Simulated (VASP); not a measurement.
# Gap, carriers and strain in BiB, part 2 of 2

Wanted: where the band edges of BiB lie, how heavy the carriers are and how strain moves the gap. The cell is generated by rule, not measured, and may not be a known phase.

VASP 6.6.1, plane waves and PAW; the level of theory is named at each step.

So far. Step 3 (Bands on a dense mesh): Of the bands kept, 3 cross the Fermi level on this path.

The structure was built from a prototype and need not be the compound's stable phase.

## Step 4: Bands with spin-orbit coupling

This step: PBE, spin-orbit coupling; plane waves and PAW (B, Bi_d); invented cell (VASP 6.6.1).

Spin-orbit coupling can split and shift the band edges, more so for heavy elements, so the bands are solved again with spinors.

Contents of INCAR:

```
SYSTEM = BiB
PREC = Accurate
ENCUT = 420
EDIFF = 1E-06
NELM = 100
ISMEAR = 0
SIGMA = 0.02
LREAL = .FALSE.
ALGO = Normal
GGA = PE
LNONCOLLINEAR = .TRUE.
MAGMOM = 0 0 0 0 0 0
NBANDS = 30
GGA_COMPAT = .FALSE.
LASPH = .TRUE.
LSORBIT = .TRUE.
LORBIT = 11
LWAVE = .FALSE.
LCHARG = .FALSE.
KPAR = 4
ISIF = 2
```

Contents of POSCAR:

```
BiB
1.0
    0.0000000000      2.6000000000      2.6000000000
    2.6000000000      0.0000000000      2.6000000000
    2.6000000000      2.6000000000      0.0000000000
B Bi
1 1
Direct
    0.0000000000      0.0000000000      0.0000000000
    0.5000000000      0.5000000000      0.5000000000
```

Contents of KPOINTS:

```
Automatic mesh
0
Gamma
10 10 10
0 0 0
```

Contents of KPOINTS_OPT:

```
Line mode
16
Line-mode
Reciprocal
  0.00000000   0.00000000   0.00000000 GAMMA
  0.50000000   0.00000000   0.50000000 X

  0.50000000   0.00000000   0.50000000 X
  0.50000000   0.25000000   0.75000000 W

  0.50000000   0.25000000   0.75000000 W
  0.37500000   0.37500000   0.75000000 K

  0.37500000   0.37500000   0.75000000 K
  0.00000000   0.00000000   0.00000000 GAMMA

  0.00000000   0.00000000   0.00000000 GAMMA
  0.50000000   0.50000000   0.50000000 L

  0.50000000   0.50000000   0.50000000 L
  0.62500000   0.25000000   0.62500000 U

  0.62500000   0.25000000   0.62500000 U
  0.50000000   0.25000000   0.75000000 W

  0.50000000   0.25000000   0.75000000 W
  0.50000000   0.50000000   0.50000000 L

  0.50000000   0.50000000   0.50000000 L
  0.37500000   0.37500000   0.75000000 K

  0.62500000   0.25000000   0.62500000 U
  0.50000000   0.00000000   0.50000000 X
```

Potentials, in the order of the species: B and Bi_d (PBE family, release 64).

Command:

```console
> mpirun -np 4 vasp_ncl
```

The log of the run:

```text
[... set-up lines as in an earlier step ...]
 entering main loop
       N       E                     dE             d eps       ncg     rms          rms(c)
DAV:   1     0.170483284376E+03    0.17048E+03   -0.80321E+03  2828   0.129E+03
DAV:   2     0.761264535377E+01   -0.16287E+03   -0.15656E+03  2832   0.382E+02
DAV:   3    -0.857933434858E+01   -0.16192E+02   -0.15838E+02  3464   0.126E+02
DAV:   4    -0.915092644911E+01   -0.57159E+00   -0.56914E+00  3370   0.244E+01
DAV:   5    -0.917564352049E+01   -0.24717E-01   -0.24714E-01  4048   0.487E+00    0.262E+00
DAV:   6    -0.884520812963E+01    0.33044E+00   -0.51659E-01  3788   0.659E+00    0.884E-01
DAV:   7    -0.884161870295E+01    0.35894E-02   -0.11389E-01  3426   0.179E+00    0.500E-01
DAV:   8    -0.884150975743E+01    0.10895E-03   -0.60334E-03  3770   0.103E+00    0.346E-01
DAV:   9    -0.884179397201E+01   -0.28421E-03   -0.62459E-04  3680   0.258E-01    0.765E-02
DAV:  10    -0.884157742902E+01    0.21654E-03   -0.45723E-04  3800   0.313E-01    0.221E-02
DAV:  11    -0.884157928821E+01   -0.18592E-05   -0.54805E-05  3266   0.613E-02    0.983E-03
DAV:  12    -0.884157850167E+01    0.78654E-06   -0.38581E-06  2942   0.164E-02
   1 F= -.88415785E+01 E0= -.88413007E+01  d E =-.555584E-03  mag=     0.0000     0.0000    -0.0000
 Start KPOINTS_OPT (optional k-point list driver)
k-point batch [1-47\160]
       N       E                     dE             ncg
DAV:   1     0.292035137822E+04   -0.20810E+05     2834
DAV:   2    -0.482284940635E+04   -0.77432E+04     2820
DAV:   3    -0.557168033079E+04   -0.74883E+03     3594
DAV:   4    -0.559653873681E+04   -0.24858E+02     3406
DAV:   5    -0.559747351114E+04   -0.93477E+00     4016
DAV:   6    -0.559749222508E+04   -0.18714E-01     3798
DAV:   7    -0.559749252912E+04   -0.30404E-03     4002
DAV:   8    -0.559749253447E+04   -0.53517E-05     3240
DAV:   9    -0.559749253470E+04   -0.22912E-06     2134
[...]
k-point batch [142-160\160]
       N       E                     dE             ncg
DAV:   1     0.168180120071E+05   -0.10778E+05     1146
DAV:   2     0.137069723848E+05   -0.31110E+04     1156
DAV:   3     0.134176854012E+05   -0.28929E+03     1404
DAV:   4     0.134080046939E+05   -0.96807E+01     1454
DAV:   5     0.134076598288E+05   -0.34487E+00     1646
DAV:   6     0.134076554196E+05   -0.44092E-02     1566
DAV:   7     0.134076553081E+05   -0.11144E-03     1664
DAV:   8     0.134076553065E+05   -0.16800E-05     1352
DAV:   9     0.134076553064E+05   -0.83684E-07      890
```

Elapsed: 84 s, on 4 MPI ranks of AMD EPYC 7R43, shared host; peak memory 1 GiB; 5.5 min of CPU time.

From OUTCAR (step 4):

```text
The static configuration has the point symmetry O_h .

 Found     47 irreducible k-points:

   k-points           NKPTS =     47   k-points in BZ     NKDIM =     47   number of bands    NBANDS=     30

   NELECT =      18.0000    total number of electrons

 E-fermi :   8.5932

 k-point     1 :       0.0000    0.0000    0.0000
  band No.  band energies     occupation
    ...
     10     -12.8720      1.00000
     11      -5.7661      1.00000
     12      -5.7661      1.00000
     13       7.7098      1.00000
     14       7.7098      1.00000
     15       8.7607      0.00000
     16       8.7607      0.00000
     17       8.7607      0.00000
     18       8.7607      0.00000
     19       9.0513      0.00000
    ...

 k-point     2 :       0.1000    0.0000    0.0000
  band No.  band energies     occupation
    ...
     12      -5.6056      1.00000
     13       6.7328      1.00000
     14       6.7328      1.00000
     15       8.1895      1.00000
     16       8.1895      1.00000
     17       8.7910      0.00000
     18       8.7910      0.00000
     19      10.2090      0.00000
     20      10.2090      0.00000
     21      13.4155      0.00000
    ...

  Total        1.0305499      1.0305499      1.0305499      0.0000000      0.0000000     -0.0000000
  in kB       46.9709730     46.9709730     46.9709730      0.0000000      0.0000000     -0.0000000
  external PRESSURE =      46.9709730 kB  Pullay stress =       0.0000000 kB

 POSITION                                       TOTAL-FORCE (eV/Angst)
 -----------------------------------------------------------------------------------
      0.00000      0.00000      0.00000        -0.000000      0.000000     -0.000000
      2.60000      2.60000      2.60000         0.000000     -0.000000      0.000000
 -----------------------------------------------------------------------------------
    total drift:                                0.000000      0.000000      0.000000

  FREE ENERGIE OF THE ION-ELECTRON SYSTEM (eV)
  ---------------------------------------------------
  free  energy   TOTEN  =        -8.8415785017 eV

  energy  without entropy=       -8.8410229174  energy(sigma->0) =       -8.84130071

 Spin-Orbit-Coupling matrix elements
 Ion:    1  E_soc:     -0.0000944
 Ion:    2  E_soc:     -1.4299953

 total charge
# of ion       s       p       d       tot
------------------------------------------
    1        0.755   0.845   0.000   1.600
    2        1.495   1.364   9.983  12.842
--------------------------------------------------
tot          2.250   2.210   9.983  14.442

 magnetization (x)
# of ion       s       p       d       tot
------------------------------------------
    1       -0.000   0.000   0.000  -0.000
    2        0.000   0.000   0.000   0.000
--------------------------------------------------
tot          0.000   0.000   0.000   0.000

 magnetization (y)
# of ion       s       p       d       tot
------------------------------------------
    1        0.000   0.000   0.000   0.000
    2       -0.000  -0.000   0.000  -0.000
--------------------------------------------------
tot         -0.000  -0.000   0.000  -0.000

 magnetization (z)
# of ion       s       p       d       tot
------------------------------------------
    1        0.000  -0.000   0.000   0.000
    2       -0.000   0.000  -0.000   0.000
--------------------------------------------------
tot         -0.000   0.000  -0.000   0.000

[... 7 parts as in an earlier step ...]

[... 5 further parts left out ...]
```

LASPH is switched on together with spin-orbit coupling, so the change from the scalar run holds both.

Numbers from this step:

```
SCF cycles              : 12
bands                   : 30
irreducible k-points    : 47
free energy (TOTEN)     : -8.842 eV
energy at zero smearing : -8.841 eV
Fermi energy            : 8.593 eV
pressure                : 4.697 GPa
```

The spin moment in the PAW sphere vanishes on all atoms.

On-site spin-orbit energy by atom:

```
atom  on-site spin-orbit energy (eV)
  B1                            0.00
 Bi2                           -1.43
```

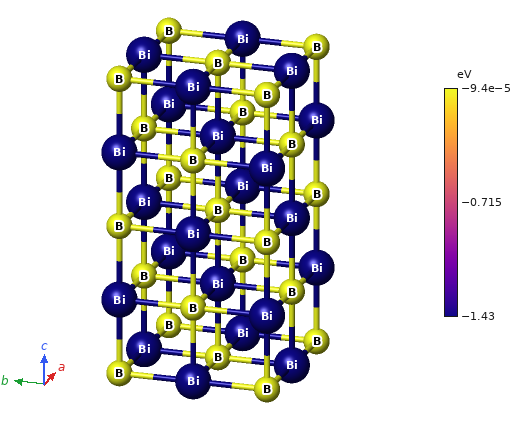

Atoms coloured by on-site spin-orbit energy. 1×1×2 conventional cells are drawn. Some periodic images of atoms are drawn too.

The electronic bands at the labelled points (eV, zero at the Fermi level; # counts the bands kept):

```csv
point,#1,#2,#3,#4,#5,#6,#7,#8
Γ,-0.88,-0.88,0.17,0.17,0.17,0.17,0.46,0.46
X,-6.46,-6.46,-3.96,-3.96,-3.33,-3.33,-2.64,-2.64
W,-6.40,-6.40,-5.34,-5.34,-4.69,-4.69,2.17,2.17
K,-6.75,-6.75,-5.66,-5.66,-2.16,-2.16,-0.75,-0.75
Γ,-0.88,-0.88,0.17,0.17,0.17,0.17,0.46,0.46
L,-8.57,-8.57,0.85,0.85,1.01,1.01,1.09,1.09
U,-6.75,-6.75,-5.66,-5.66,-2.16,-2.16,-0.75,-0.75
W,-6.40,-6.40,-5.34,-5.34,-4.69,-4.69,2.17,2.17
L,-8.57,-8.57,0.85,0.85,1.01,1.01,1.09,1.09
K,-6.75,-6.75,-5.66,-5.66,-2.16,-2.16,-0.75,-0.75
jump to U,-6.75,-6.75,-5.66,-5.66,-2.16,-2.16,-0.75,-0.75
X,-6.46,-6.46,-3.96,-3.96,-3.33,-3.33,-2.64,-2.64
```

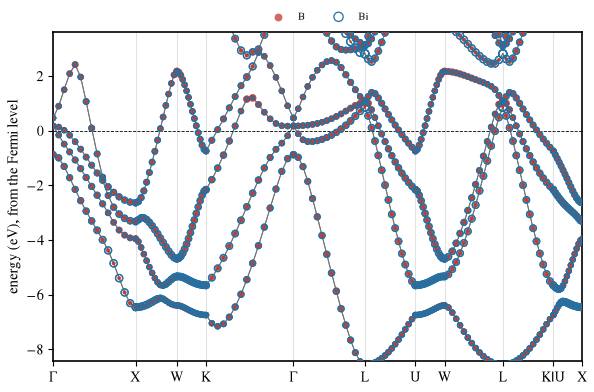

Electronic bands along the path; dots are coloured as in the legend, and their area grows with the weight.

## Step 5: Orbitals for bands with HSE06

This step: PBE; plane waves and PAW (B, Bi_d); invented cell (VASP 6.6.1).

The hybrid starts from PBE orbitals, which saves many expensive cycles.

Contents of INCAR:

```
SYSTEM = BiB
PREC = Accurate
ENCUT = 420
EDIFF = 1E-05
NELM = 100
ISMEAR = 0
SIGMA = 0.02
LREAL = .FALSE.
ALGO = Normal
GGA = PE
NBANDS = 15
LORBIT = 11
LWAVE = .TRUE.
LCHARG = .FALSE.
KPAR = 4
```

POSCAR is that of step 4.

Contents of KPOINTS:

```
Automatic mesh
0
Gamma
6 6 6
0 0 0
```

Command:

```console
> mpirun -np 4 vasp_std
```

The log of the run:

```text
[... set-up lines as in an earlier step ...]
 entering main loop
       N       E                     dE             d eps       ncg     rms          rms(c)
DAV:   1     0.111804479345E+03    0.11180E+03   -0.88024E+03   480   0.129E+03
DAV:   2    -0.172100449706E+01   -0.11353E+03   -0.10991E+03   543   0.310E+02
DAV:   3    -0.838886153684E+01   -0.66679E+01   -0.66052E+01   578   0.764E+01
DAV:   4    -0.853499376367E+01   -0.14613E+00   -0.14610E+00   601   0.124E+01
DAV:   5    -0.854069889372E+01   -0.57051E-02   -0.57051E-02   645   0.222E+00    0.287E+00
DAV:   6    -0.814724023920E+01    0.39346E+00   -0.84732E-01   633   0.749E+00    0.910E-01
DAV:   7    -0.814390228550E+01    0.33380E-02   -0.99909E-02   571   0.167E+00    0.479E-01
DAV:   8    -0.814404460106E+01   -0.14232E-03   -0.54996E-03   606   0.102E+00    0.564E-02
DAV:   9    -0.814393514098E+01    0.10946E-03   -0.31429E-04   675   0.258E-01    0.315E-02
DAV:  10    -0.814392179608E+01    0.13345E-04   -0.10159E-04   649   0.130E-01    0.113E-02
DAV:  11    -0.814392241083E+01   -0.61475E-06   -0.10381E-05   359   0.380E-02
   1 F= -.81439224E+01 E0= -.81435096E+01  d E =-.825558E-03
 writing wavefunctions
```

Elapsed: 3.2 s, on 4 MPI ranks; peak memory 0.48 GiB.

Parts of OUTCAR (step 5):

```text
   k-points           NKPTS =     16   k-points in BZ     NKDIM =     16   number of bands    NBANDS=     15

   NELECT =      18.0000    total number of electrons

 E-fermi :   8.6465

 k-point     1 :       0.0000    0.0000    0.0000
  band No.  band energies     occupation
    ...
      5     -14.1663      2.00000
      6      -5.7970      2.00000
      7       8.5370      2.00000
      8       8.5370      2.00000
      9       8.5370      2.00000
     10       9.0636      0.00000
     11      15.4848      0.00000
     12      15.4848      0.00000
     13      15.4848      0.00000
     14      17.1836      0.00000
    ...

  Total        0.9461167      0.9461167      0.9461167      0.0000000      0.0000000      0.0000000
  in kB       43.1226310     43.1226310     43.1226310      0.0000000      0.0000000      0.0000000
  external PRESSURE =      43.1226310 kB  Pullay stress =       0.0000000 kB

  FREE ENERGIE OF THE ION-ELECTRON SYSTEM (eV)
  ---------------------------------------------------
  free  energy   TOTEN  =        -8.1439224108 eV

  energy  without entropy=       -8.1430968528  energy(sigma->0) =       -8.14350963

[... 7 parts as in an earlier step ...]

[... 10 further parts left out ...]
```

The k-mesh is coarse for a metal.

Numbers from this step:

```
SCF cycles              : 11
bands                   : 15
irreducible k-points    : 16
free energy (TOTEN)     : -8.144 eV
energy at zero smearing : -8.144 eV
Fermi energy            : 8.646 eV
pressure                : 4.312 GPa
```

The run ends at a pressure of 4.31 GPa.

## Step 6: Bands with HSE06

This step: HSE06; plane waves and PAW (B, Bi_d); invented cell (VASP 6.6.1).

A quarter of screened exact exchange corrects much of the semilocal gap error; its cost forces a coarser mesh.

Contents of INCAR:

```
SYSTEM = BiB
PREC = Accurate
ENCUT = 420
EDIFF = 1E-06
NELM = 100
ISMEAR = 0
SIGMA = 0.02
LREAL = .FALSE.
ALGO = Normal
LHFCALC = .TRUE.
AEXX = 0.25
GGA = PE
HFSCREEN = 0.2
LASPH = .TRUE.
NBANDS = 15
PRECFOCK = Fast
LORBIT = 11
LWAVE = .FALSE.
LCHARG = .FALSE.
KPAR = 4
ISIF = 2
```

POSCAR is that of step 5.

KPOINTS is that of step 5.

Edit KPOINTS_OPT of step 4 so:

```diff
@@ -1,3 +1,3 @@
 Line mode
-16
+8
 Line-mode
```

The run starts from files that an earlier step left in the folder.

Command:

```console
> mpirun -np 4 vasp_std
```

The log of the run:

```text
[banner, memory and clock lines left out]
running    4 mpi-ranks, on    1 nodes
 distrk:  each k-point on    1 cores,    4 groups
 distr:  one band on    1 cores,    1 groups

 POSCAR found type information on POSCAR B Bi
 POSCAR found :  2 types and       2 ions
 LDA part: xc-table for (Slater+PW92), standard interpolation
 found WAVECAR, reading the header
 POSCAR, INCAR and KPOINTS ok, starting setup
 FFT: planning ... GRIDC
 FFT: planning ... GRID_SOFT
 FFT: planning ... GRID
 reading WAVECAR
 the WAVECAR file was read successfully
 initial charge from wavefunction
 entering main loop
       N       E                     dE             d eps       ncg     rms          rms(c)
DAV:   1    -0.938041257375E+01   -0.93804E+01   -0.39076E-01   564   0.626E+00    0.413E-01
DAV:   2    -0.937923936244E+01    0.11732E-02   -0.13337E-02   509   0.850E-01    0.229E-01
DAV:   3    -0.937890654411E+01    0.33282E-03   -0.37558E-03   543   0.359E-01    0.119E-01
DAV:   4    -0.937913946634E+01   -0.23292E-03   -0.51309E-04   564   0.138E-01    0.756E-02
DAV:   5    -0.937916855395E+01   -0.29088E-04   -0.32877E-05   731   0.716E-02    0.474E-02
DAV:   6    -0.937917566801E+01   -0.71141E-05   -0.10526E-05   724   0.350E-02    0.289E-02
DAV:   7    -0.937917404954E+01    0.16185E-05   -0.31781E-06   500   0.147E-02    0.189E-02
DAV:   8    -0.937917372083E+01    0.32871E-06   -0.20860E-06   418   0.917E-03
   1 F= -.93791737E+01 E0= -.93787926E+01  d E =-.762320E-03
 Start KPOINTS_OPT (optional k-point list driver)
k-point batch [1-16\80]
       N       E                     dE             ncg
DAV:   1     0.885206014191E+02   -0.81859E+04      480
DAV:   2    -0.219298214280E+04   -0.22815E+04      515
DAV:   3    -0.234187978050E+04   -0.14890E+03      641
DAV:   4    -0.234629673460E+04   -0.44170E+01      594
DAV:   5    -0.234641750577E+04   -0.12077E+00      680
DAV:   6    -0.234642299971E+04   -0.54939E-02      737
DAV:   7    -0.234642305961E+04   -0.59892E-04      629
DAV:   8    -0.234642306006E+04   -0.45624E-06      506
[...]
k-point batch [65-80\80]
       N       E                     dE             ncg
DAV:   1    -0.302597354788E+01   -0.10184E+05      487
DAV:   2    -0.222670375236E+04   -0.22237E+04      557
DAV:   3    -0.236695005215E+04   -0.14025E+03      585
DAV:   4    -0.237029503596E+04   -0.33450E+01      636
DAV:   5    -0.237039985877E+04   -0.10482E+00      730
DAV:   6    -0.237040471060E+04   -0.48518E-02      778
DAV:   7    -0.237040476443E+04   -0.53830E-04      665
DAV:   8    -0.237040476483E+04   -0.39840E-06      506
```

The job ended after 14 min (4 MPI ranks; peak memory 0.99 GiB).

OUTCAR, selected parts (step 6):

```text
   k-points           NKPTS =     16   k-points in BZ     NKDIM =    216   number of bands    NBANDS=     15

   NELECT =      18.0000    total number of electrons

  exchange ACFDT corr.  =         0.00000000  see jH, gK, PRB 81, 115126

 E-fermi :   8.5466

 k-point     1 :       0.0000    0.0000    0.0000
  band No.  band energies     occupation
    ...
      5     -16.4103      2.00000
      6      -7.5524      2.00000
      7       8.4103      2.00000
      8       8.4162      2.00000
      9       8.4254      2.00000
     10       9.1649      0.00000
     11      16.2198      0.00000
     12      16.2200      0.00000
     13      16.2206      0.00000
     14      17.6565      0.00000
    ...

  Total        0.3525973      0.3525973      0.3525973     -0.0000000      0.0000000     -0.0000000
  in kB       16.0708740     16.0708740     16.0708740     -0.0000000      0.0000000     -0.0000000
  external PRESSURE =      16.0708740 kB  Pullay stress =       0.0000000 kB

 POSITION                                       TOTAL-FORCE (eV/Angst)
 -----------------------------------------------------------------------------------
      0.00000      0.00000      0.00000         0.000000      0.000000      0.000000
      2.60000      2.60000      2.60000        -0.000000     -0.000000     -0.000000
 -----------------------------------------------------------------------------------
    total drift:                               -0.000001     -0.000000     -0.000000

  FREE ENERGIE OF THE ION-ELECTRON SYSTEM (eV)
  ---------------------------------------------------
  free  energy   TOTEN  =        -9.3791737208 eV

  energy  without entropy=       -9.3784114009  energy(sigma->0) =       -9.37879256

[... 7 parts as in an earlier step ...]

[... 9 further parts left out ...]
```

The PAW data sets were made with PBE, which is usual practice but a small mismatch for other functionals.

Numbers from this step:

```yaml
scf_cycles: 8
free_energy_toten: -9.379 eV
energy_at_zero_smearing: -9.379 eV
fermi_energy: 8.547 eV
pressure: 1.607 GPa
```

Electronic bands along the path, in eV, zero at the Fermi level; # counts the bands kept:

| point | #1 | #2 | #3 | #4 | #5 | #6 | #7 |
| --- | --- | --- | --- | --- | --- | --- | --- |
| Γ | -0.15 | -0.13 | -0.11 | 0.62 | 7.67 | 7.67 | 7.67 |
| X | -7.26 | -4.65 | -3.45 | -3.45 | 4.34 | 9.85 | 9.85 |
| W | -7.40 | -5.74 | -5.74 | 2.57 | 4.38 | 7.99 | 7.99 |
| K | -7.77 | -6.46 | -2.46 | -0.89 | 6.42 | 7.54 | 9.20 |
| Γ | -0.15 | -0.13 | -0.11 | 0.62 | 7.67 | 7.67 | 7.67 |
| L | -9.85 | 1.22 | 1.22 | 2.18 | 2.18 | 3.34 | 3.58 |
| U | -7.77 | -6.46 | -2.46 | -0.89 | 6.42 | 7.54 | 9.20 |
| W | -7.40 | -5.74 | -5.74 | 2.57 | 4.38 | 7.99 | 7.99 |
| L | -9.85 | 1.22 | 1.22 | 2.18 | 2.18 | 3.34 | 3.58 |
| K | -7.77 | -6.46 | -2.46 | -0.89 | 6.42 | 7.54 | 9.20 |
| jump to U | -7.77 | -6.46 | -2.46 | -0.89 | 6.42 | 7.54 | 9.20 |
| X | -7.26 | -4.65 | -3.45 | -3.45 | 4.34 | 9.85 | 9.85 |

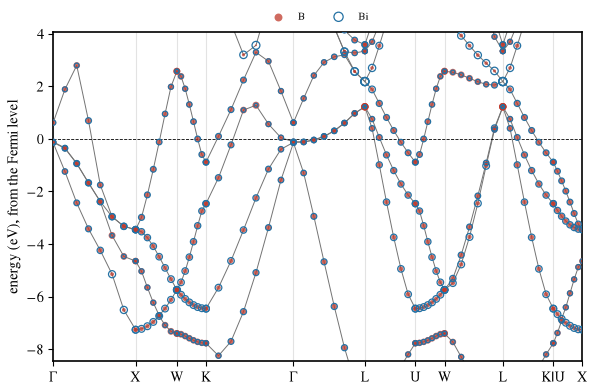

Electronic bands along the path; dots are coloured as in the legend, and their area grows with the weight.

## Step 7: Results

| Property | Result |
| --- | --- |
| gap, PBE | none |
| gap with spin-orbit coupling | none |
| gap, HSE06 without spin-orbit coupling | none |

At this level the bands overlap or touch. Masses were not obtained, since there is no gap at this level. The strain response was not obtained, since there is no gap at this level.

[Lines on the potential files, build, host, timing and source positions are cut from VASP's logs without a mark.]

[Logs are printed without paths, hosts, clocks, repeated set-up lines and the standing remarks that a program may print on its own settings, such as how far it seeks lower states.]

[Hosts, paths, dates, database ids (printed as entryN), source tags and the programs' standing remarks are cut or masked in the printed files.]

[In band tables of VASP the shares of atoms and orbitals are scaled to a sum of 1 inside the atoms' spheres.]
